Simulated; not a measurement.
# AlPNH$_{6}$F: molecular dynamics (part 1 of 2)

- system: AlPNH$_{6}$F
- method: RKS PBE0/6-31G*

It belongs to a series of runs on one base structure; here: dynamics from the highest image of the converged band.

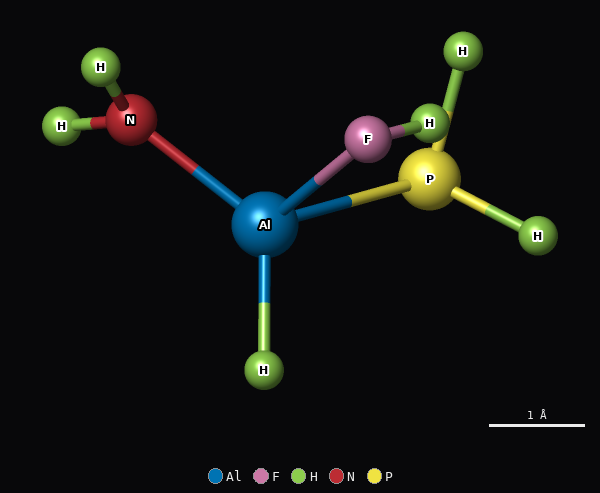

*The structure as given in the input (ball-and-stick view, seen at a tilt). Sticks mark near contacts.*

Bond lengths as drawn: Al–F 2.01 Å, Al–H 1.59 Å, Al–N 1.79 Å, Al–P 2.39 Å, F–H 0.98 Å, H–N 1.01 Å and H–P 1.42 Å.

Input file
```yaml
crystal:
  periodic: [false, false, false]
  atoms:
    - { symbol: Al, position_ang: [-0.163677, 0.567122, -0.158232] }
    - { symbol: F, position_ang: [-0.490429, -0.146357, 1.689886] }
    - { symbol: H, position_ang: [1.356421, 0.198118, -0.457677] }
    - { symbol: "N", position_ang: [-1.614258, -0.056652, -1.009193] }
    - { symbol: H, position_ang: [-2.107225, -0.896214, -0.737423] }
    - { symbol: H, position_ang: [-1.864474, 0.186716, -1.957405] }
    - { symbol: P, position_ang: [-0.390286, 2.785659, 0.704523] }
    - { symbol: H, position_ang: [-1.522882, 2.700815, 1.563604] }
    - { symbol: H, position_ang: [0.587723, 2.831806, 1.736811] }
    - { symbol: H, position_ang: [-0.583213, 0.789287, 1.958705] }
basis:
  gaussian: { orbitals: "6-31G*" }
hamiltonian:
  xc: pbe0
md:
  timestep: 0.5
  n_steps: 64
  ensemble: nve
  temperature: 100.0
  initial_velocities: maxwell_boltzmann
  seed: 7433
```

Run as:
```bash
dft run input.yaml --threads 1 --pin off --max-ram 2048MiB --backend cpu --events-out ev --progress --plain --runs-dir out
```

The program's output
```
Engine: dft, aarch64-unknown-linux-gnu
Functional definition: PBE0
  parameter a = 0.25
  parameter kappa = 0.804
  parameter beta = 0.06672455060314922
  exchange = (1 - a)*pbe_x(kappa = kappa, mu = beta*pi^2/3) + a*exact_x
  correlation = pbe_c(beta = beta)
845 factors; integrals over basis functions are off by at most 6.4e-4 eV
mean field evaluation 1: about -20172.4823 eV, gradient 5.7e1 eV
mean field evaluation 2: about -20163.5766 eV, gradient 8.2e1 eV
mean field evaluation 4: about -20178.9603 eV, gradient 3.2e0 eV
mean field evaluation 8: about -20178.9975 eV, gradient 2.2e-1 eV
mean field evaluation 16: about -20178.9976 eV, gradient 5.9e-5 eV
mean field -20178.99755875 eV, -741.5644824683 hartree, gradient 5.9e-5 eV, S^2 0.000000; 0 other end points of the search recorded, 0 dependent functions left out
the calculation of the forces begins
reference -20178.99759389 eV, -741.5644837596 hartree; 25, 25 occupied and 55, 55 virtual orbitals, 845 factors
md step     0: t =     0.00 fs  T =   100.0 K  F+E_penalty+E_count = -20178.99755875 eV  E_kin = 0.103408 eV  conserved = -20178.89415075 eV  (25 SCF iters)
these checks for a lower state are left out or cut short: starts, cluster_reference, orbital_swaps, neighbouring_geometries, increment
845 factors; integrals over basis functions are off by at most 6.4e-4 eV
mean field -20178.99626232 eV, -741.5644348254 hartree, gradient 1.1e-5 eV, S^2 0.000000; 0 other end points of the search recorded, 0 dependent functions left out
[... from here on the field's lines of each further geometry are left out, up to the last ...]
md step     1: t =     0.50 fs  T =    98.8 K  F+E_penalty+E_count = -20178.99626232 eV  E_kin = 0.102135 eV  conserved = -20178.89412701 eV  (24 SCF iters)
md step     2: t =     1.00 fs  T =    94.8 K  F+E_penalty+E_count = -20178.99208200 eV  E_kin = 0.098027 eV  conserved = -20178.89405531 eV  (24 SCF iters)
md step     3: t =     1.50 fs  T =    89.2 K  F+E_penalty+E_count = -20178.98615622 eV  E_kin = 0.092198 eV  conserved = -20178.89395841 eV  (24 SCF iters)
md step     4: t =     2.00 fs  T =    83.3 K  F+E_penalty+E_count = -20178.98001863 eV  E_kin = 0.086153 eV  conserved = -20178.89386521 eV  (24 SCF iters)
md step     5: t =     2.50 fs  T =    78.7 K  F+E_penalty+E_count = -20178.97514668 eV  E_kin = 0.081346 eV  conserved = -20178.89380064 eV  (24 SCF iters)
md step     6: t =     3.00 fs  T =    76.2 K  F+E_penalty+E_count = -20178.97256476 eV  E_kin = 0.078784 eV  conserved = -20178.89378035 eV  (24 SCF iters)
md step     7: t =     3.50 fs  T =    76.2 K  F+E_penalty+E_count = -20178.97259543 eV  E_kin = 0.078788 eV  conserved = -20178.89380771 eV  (24 SCF iters)
md step     8: t =     4.00 fs  T =    78.3 K  F+E_penalty+E_count = -20178.97481054 eV  E_kin = 0.080938 eV  conserved = -20178.89387280 eV  (24 SCF iters)
md step     9: t =     4.50 fs  T =    81.5 K  F+E_penalty+E_count = -20178.97819167 eV  E_kin = 0.084237 eV  conserved = -20178.89395477 eV  (24 SCF iters)
md step    10: t =     5.00 fs  T =    84.6 K  F+E_penalty+E_count = -20178.98146250 eV  E_kin = 0.087435 eV  conserved = -20178.89402705 eV  (24 SCF iters)
md step    11: t =     5.50 fs  T =    86.5 K  F+E_penalty+E_count = -20178.98350875 eV  E_kin = 0.089444 eV  conserved = -20178.89406477 eV  (24 SCF iters)
md step    12: t =     6.00 fs  T =    86.7 K  F+E_penalty+E_count = -20178.98375883 eV  E_kin = 0.089704 eV  conserved = -20178.89405492 eV  (24 SCF iters)
md step    13: t =     6.50 fs  T =    85.5 K  F+E_penalty+E_count = -20178.98237418 eV  E_kin = 0.088369 eV  conserved = -20178.89400498 eV  (24 SCF iters)
md step    14: t =     7.00 fs  T =    83.4 K  F+E_penalty+E_count = -20178.98013345 eV  E_kin = 0.086193 eV  conserved = -20178.89394074 eV  (23 SCF iters)
md step    15: t =     7.50 fs  T =    81.4 K  F+E_penalty+E_count = -20178.97802788 eV  E_kin = 0.084132 eV  conserved = -20178.89389563 eV  (24 SCF iters)
md step    16: t =     8.00 fs  T =    80.1 K  F+E_penalty+E_count = -20178.97674908 eV  E_kin = 0.082857 eV  conserved = -20178.89389212 eV  (24 SCF iters)
md step    17: t =     8.50 fs  T =    79.7 K  F+E_penalty+E_count = -20178.97635692 eV  E_kin = 0.082430 eV  conserved = -20178.89392671 eV  (24 SCF iters)
md step    18: t =     9.00 fs  T =    79.6 K  F+E_penalty+E_count = -20178.97633457 eV  E_kin = 0.082362 eV  conserved = -20178.89397212 eV  (23 SCF iters)
md step    19: t =     9.50 fs  T =    79.3 K  F+E_penalty+E_count = -20178.97598981 eV  E_kin = 0.081992 eV  conserved = -20178.89399748 eV  (23 SCF iters)
md step    20: t =    10.00 fs  T =    78.3 K  F+E_penalty+E_count = -20178.97492868 eV  E_kin = 0.080943 eV  conserved = -20178.89398601 eV  (26 SCF iters)
md step    21: t =    10.50 fs  T =    76.8 K  F+E_penalty+E_count = -20178.97331854 eV  E_kin = 0.079376 eV  conserved = -20178.89394266 eV  (23 SCF iters)
md step    22: t =    11.00 fs  T =    75.4 K  F+E_penalty+E_count = -20178.97181980 eV  E_kin = 0.077931 eV  conserved = -20178.89388844 eV  (23 SCF iters)
md step    23: t =    11.50 fs  T =    74.9 K  F+E_penalty+E_count = -20178.97126938 eV  E_kin = 0.077421 eV  conserved = -20178.89384792 eV  (23 SCF iters)
md step    24: t =    12.00 fs  T =    75.9 K  F+E_penalty+E_count = -20178.97230062 eV  E_kin = 0.078462 eV  conserved = -20178.89383837 eV  (23 SCF iters)
md step    25: t =    12.50 fs  T =    78.5 K  F+E_penalty+E_count = -20178.97506593 eV  E_kin = 0.081200 eV  conserved = -20178.89386549 eV  (22 SCF iters)
md step    26: t =    13.00 fs  T =    82.4 K  F+E_penalty+E_count = -20178.97914428 eV  E_kin = 0.085222 eV  conserved = -20178.89392191 eV  (23 SCF iters)
md step    27: t =    13.50 fs  T =    86.7 K  F+E_penalty+E_count = -20178.98364782 eV  E_kin = 0.089655 eV  conserved = -20178.89399235 eV  (24 SCF iters)
md step    28: t =    14.00 fs  T =    90.3 K  F+E_penalty+E_count = -20178.98747770 eV  E_kin = 0.093424 eV  conserved = -20178.89405416 eV  (24 SCF iters)
md step    29: t =    14.50 fs  T =    92.4 K  F+E_penalty+E_count = -20178.98967581 eV  E_kin = 0.095590 eV  conserved = -20178.89408551 eV  (24 SCF iters)
md step    30: t =    15.00 fs  T =    92.6 K  F+E_penalty+E_count = -20178.98977586 eV  E_kin = 0.095705 eV  conserved = -20178.89407046 eV  (24 SCF iters)
md step    31: t =    15.50 fs  T =    90.9 K  F+E_penalty+E_count = -20178.98804981 eV  E_kin = 0.094044 eV  conserved = -20178.89400619 eV  (24 SCF iters)
md step    32: t =    16.00 fs  T =    88.6 K  F+E_penalty+E_count = -20178.98552812 eV  E_kin = 0.091617 eV  conserved = -20178.89391124 eV  (24 SCF iters)
md step    33: t =    16.50 fs  T =    86.9 K  F+E_penalty+E_count = -20178.98370126 eV  E_kin = 0.089879 eV  conserved = -20178.89382227 eV  (23 SCF iters)
md step    34: t =    17.00 fs  T =    87.2 K  F+E_penalty+E_count = -20178.98394949 eV  E_kin = 0.090170 eV  conserved = -20178.89377947 eV  (23 SCF iters)
md step    35: t =    17.50 fs  T =    90.1 K  F+E_penalty+E_count = -20178.98692874 eV  E_kin = 0.093124 eV  conserved = -20178.89380460 eV  (23 SCF iters)
md step    36: t =    18.00 fs  T =    95.1 K  F+E_penalty+E_count = -20178.99224346 eV  E_kin = 0.098357 eV  conserved = -20178.89388676 eV  (23 SCF iters)
md step    37: t =    18.50 fs  T =   101.2 K  F+E_penalty+E_count = -20178.99861668 eV  E_kin = 0.104629 eV  conserved = -20178.89398784 eV  (24 SCF iters)
md step    38: t =    19.00 fs  T =   106.8 K  F+E_penalty+E_count = -20179.00446986 eV  E_kin = 0.110405 eV  conserved = -20178.89406523 eV  (24 SCF iters)
md step    39: t =    19.50 fs  T =   110.7 K  F+E_penalty+E_count = -20179.00857834 eV  E_kin = 0.114485 eV  conserved = -20178.89409328 eV  (24 SCF iters)
md step    40: t =    20.00 fs  T =   112.6 K  F+E_penalty+E_count = -20179.01047464 eV  E_kin = 0.116403 eV  conserved = -20178.89407203 eV  (24 SCF iters)
md step    41: t =    20.50 fs  T =   112.6 K  F+E_penalty+E_count = -20179.01047028 eV  E_kin = 0.116451 eV  conserved = -20178.89401903 eV  (24 SCF iters)
md step    42: t =    21.00 fs  T =   111.6 K  F+E_penalty+E_count = -20179.00939055 eV  E_kin = 0.115433 eV  conserved = -20178.89395792 eV  (23 SCF iters)
md step    43: t =    21.50 fs  T =   110.5 K  F+E_penalty+E_count = -20179.00820224 eV  E_kin = 0.114293 eV  conserved = -20178.89390948 eV  (26 SCF iters)
md step    44: t =    22.00 fs  T =   110.1 K  F+E_penalty+E_count = -20179.00768611 eV  E_kin = 0.113801 eV  conserved = -20178.89388523 eV  (22 SCF iters)
md step    45: t =    22.50 fs  T =   110.6 K  F+E_penalty+E_count = -20179.00824096 eV  E_kin = 0.114353 eV  conserved = -20178.89388826 eV  (23 SCF iters)
md step    46: t =    23.00 fs  T =   112.1 K  F+E_penalty+E_count = -20179.00983240 eV  E_kin = 0.115919 eV  conserved = -20178.89391372 eV  (24 SCF iters)
md step    47: t =    23.50 fs  T =   114.2 K  F+E_penalty+E_count = -20179.01207454 eV  E_kin = 0.118125 eV  conserved = -20178.89394936 eV  (24 SCF iters)
md step    48: t =    24.00 fs  T =   116.5 K  F+E_penalty+E_count = -20179.01442084 eV  E_kin = 0.120441 eV  conserved = -20178.89397979 eV  (24 SCF iters)
md step    49: t =    24.50 fs  T =   118.4 K  F+E_penalty+E_count = -20179.01641256 eV  E_kin = 0.122423 eV  conserved = -20178.89399006 eV  (23 SCF iters)
md step    50: t =    25.00 fs  T =   119.9 K  F+E_penalty+E_count = -20179.01790839 eV  E_kin = 0.123935 eV  conserved = -20178.89397361 eV  (23 SCF iters)
md step    51: t =    25.50 fs  T =   121.1 K  F+E_penalty+E_count = -20179.01917588 eV  E_kin = 0.125237 eV  conserved = -20178.89393914 eV  (24 SCF iters)
md step    52: t =    26.00 fs  T =   122.7 K  F+E_penalty+E_count = -20179.02074548 eV  E_kin = 0.126835 eV  conserved = -20178.89391005 eV  (24 SCF iters)
md step    53: t =    26.50 fs  T =   124.9 K  F+E_penalty+E_count = -20179.02304575 eV  E_kin = 0.129133 eV  conserved = -20178.89391323 eV  (23 SCF iters)
md step    54: t =    27.00 fs  T =   127.7 K  F+E_penalty+E_count = -20179.02601037 eV  E_kin = 0.132053 eV  conserved = -20178.89395784 eV  (23 SCF iters)
md step    55: t =    27.50 fs  T =   130.5 K  F+E_penalty+E_count = -20179.02894532 eV  E_kin = 0.134919 eV  conserved = -20178.89402614 eV  (24 SCF iters)
md step    56: t =    28.00 fs  T =   132.2 K  F+E_penalty+E_count = -20179.03079820 eV  E_kin = 0.136715 eV  conserved = -20178.89408292 eV  (24 SCF iters)
md step    57: t =    28.50 fs  T =   132.1 K  F+E_penalty+E_count = -20179.03069331 eV  E_kin = 0.136597 eV  conserved = -20178.89409673 eV  (24 SCF iters)
md step    58: t =    29.00 fs  T =   129.9 K  F+E_penalty+E_count = -20179.02841222 eV  E_kin = 0.134354 eV  conserved = -20178.89405819 eV  (29 SCF iters)
md step    59: t =    29.50 fs  T =   126.3 K  F+E_penalty+E_count = -20179.02455175 eV  E_kin = 0.130571 eV  conserved = -20178.89398033 eV  (24 SCF iters)
md step    60: t =    30.00 fs  T =   122.3 K  F+E_penalty+E_count = -20179.02032191 eV  E_kin = 0.126430 eV  conserved = -20178.89389150 eV  (23 SCF iters)
md step    61: t =    30.50 fs  T =   119.2 K  F+E_penalty+E_count = -20179.01711673 eV  E_kin = 0.123296 eV  conserved = -20178.89382025 eV  (23 SCF iters)
md step    62: t =    31.00 fs  T =   118.2 K  F+E_penalty+E_count = -20179.01606386 eV  E_kin = 0.122277 eV  conserved = -20178.89378685 eV  (22 SCF iters)
md step    63: t =    31.50 fs  T =   119.8 K  F+E_penalty+E_count = -20179.01769749 eV  E_kin = 0.123898 eV  conserved = -20178.89379940 eV  (23 SCF iters)
the calculation of the forces begins
reference -20179.02185705 eV, -741.5653754143 hartree; 25, 25 occupied and 55, 55 virtual orbitals, 845 factors
845 factors; integrals over basis functions are off by at most 6.3e-4 eV
mean field evaluation 448: about -20179.0218 eV, gradient 3.2e-3 eV
mean field -20179.02182272 eV, -741.5653741526 hartree, gradient 1.4e-5 eV, S^2 0.000000; 1 other end points of the search recorded, 0 dependent functions left out
the calculation of the forces begins
reference -20179.02185705 eV, -741.5653754143 hartree; 25, 25 occupied and 55, 55 virtual orbitals, 845 factors
md step    64: t =    32.00 fs  T =   123.8 K  F+E_penalty+E_count = -20179.02182272 eV  E_kin = 0.127969 eV  conserved = -20178.89385402 eV  (26 SCF iters)
```

Run time: the PBE0/6-31G* dynamics run behind this (10 atoms in its input) took 3.7 min of wall time on one thread of Arm Neoverse V2, with a peak memory of 0.16 GiB. The host was shared, and the program was a development build.
